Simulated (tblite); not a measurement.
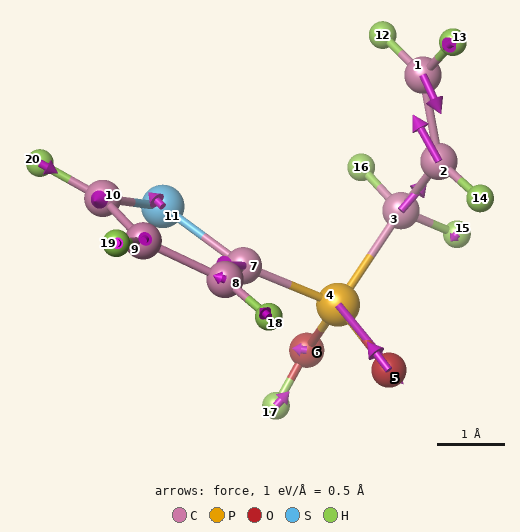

Starting geometry of C₇H₉O₂PS with the computed forces as purple arrows. A ball-and-stick model, seen at a tilt.

These are results of GFN2-xTB geometry optimisation, gas phase (tblite), not measurements. 

What follows when this structure is relaxed?

It isn't relaxed: the largest force vector, on P4, is 3.12 eV/Å. The final displacements have little in common with the starting forces (cosine between the two patterns 0.11). After 103 geometry steps the energy has fallen by 24.9 kJ/mol. H12 moves most after the best rigid fit: 0.57 Å. By element the largest moves are H 0.57 Å, S 0.42 Å, C 0.38 Å, P 0.09 Å, O 0.08 Å. Some distances before and after: P4–C7 1.738 → 1.799 Å, C3–P4 1.799 → 1.838 Å, C1–C2 1.346 → 1.320 Å, C7–S11 1.702 → 1.726 Å. Among the angles between lasting bonds that change: C2–C3–H15 107.3° → 111.7°, C2–C3–P4 110.3° → 106.6°, P4–O6–H17 111.5° → 108.2°. Groups turn about P4–O6 by about 40°.
